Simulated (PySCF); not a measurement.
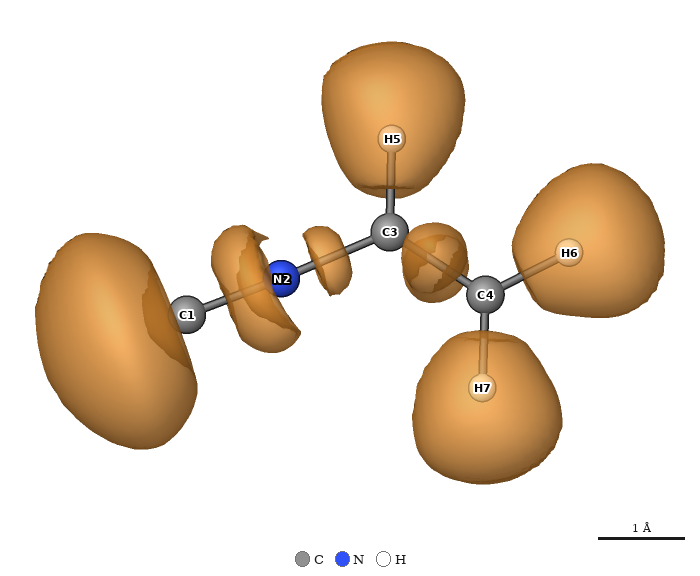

Figure. C3H3N (SMILES [C-]#[N+]C=C). Isosurface of the electron localisation function at 0.8 (orange), seen across its widest extent. Core shells and regions of very low density are left out.

Geometry: PBE0-D3(BJ)/def2-SVP.

These are results of PySCF 2.14.0, PBE0/pcSseg-1, SCF density, gas phase, non-relativistic, not measurements.

```json
{"atom": "C", "x (Å)": "0.2448", "y (Å)": "-0.1703", "z (Å)": "2.4830"}
{"atom": "N", "x (Å)": "0.1816", "y (Å)": "0.0890", "z (Å)": "1.3367"}
{"atom": "C", "x (Å)": "0.1209", "y (Å)": "0.4415", "z (Å)": "0.0119"}
{"atom": "C", "x (Å)": "-0.1827", "y (Å)": "-0.4179", "z (Å)": "-0.9634"}
{"atom": "H", "x (Å)": "0.3425", "y (Å)": "1.4948", "z (Å)": "-0.1875"}
{"atom": "H", "x (Å)": "-0.2137", "y (Å)": "-0.0727", "z (Å)": "-1.9977"}
{"atom": "H", "x (Å)": "-0.4017", "y (Å)": "-1.4665", "z (Å)": "-0.7515"}
```

Where are the electrons localised?

Answer. At this value the surface marks out one region between bonded C–C atoms (shared pairs), two regions between bonded C–N atoms (shared pairs), three regions around hydrogen nuclei and one lobe on C, pointing away from the bonds (lone pairs). Profiles from the grid: C–N (1.18 Å): the ELF peaks at about 0.85 between the atoms (a multiple bond). C–C (1.33 Å): the ELF peaks at about 0.95 between the atoms (a short, multiple covalent bond).

The PBE0/pcSseg-1 NMR shielding run behind this (7 atoms in its input) took 4.9 s (wall time) on one thread of Arm Neoverse V1, with a peak memory of 0.4 GiB. The host was shared with other jobs, which can slow a run.
